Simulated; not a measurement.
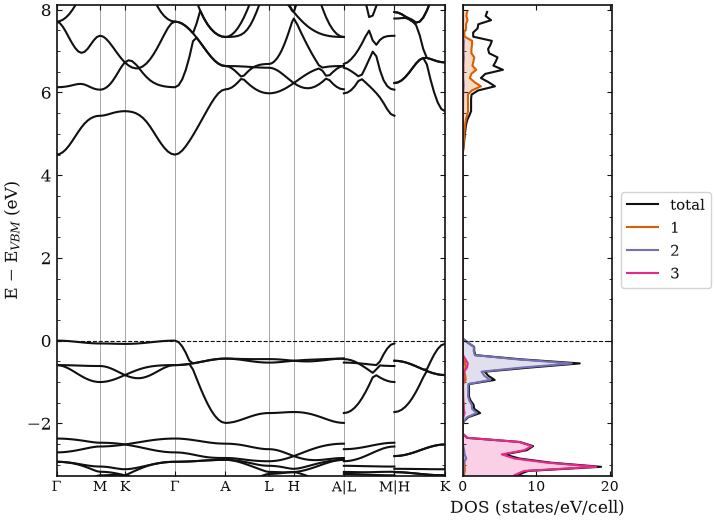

Band structure and density of states. Energies are counted from the top of the valence band. The partial curves are projected on Löwdin-orthogonalised atomic shells; they sum to less than the total at higher energies, where shells without a projector contribute.

Calculation on Li3IF2, space group P-62m (No. 189), 6 atoms in the cell.

DFT PBE, scalar-relativistic, plane waves, PAW, no spin polarisation, 6×6×6 k mesh, 420 eV cutoff, Gaussian smearing of 0.02 eV.

### The numbered curves are projections. Which is which? The candidates: F 2p, I 5p, Li 2s.

1 is Li 2s; 2 is I 5p; 3 is F 2p.

### Is there a gap? Give its size, its kind and where the band edges lie.

An insulator. The gap along this path is 4.50 eV and direct: both edges lie at Γ.

The structure is an invented one, so it need not be a known or stable phase. Spin-orbit coupling is left out, which matters for I.

Cost: the PBE single point behind this (6 atoms in its input) needed 75 s on one thread of Arm Neoverse V2, with a peak memory of 0.53 GiB. The host was shared with other jobs. The program was a development build.
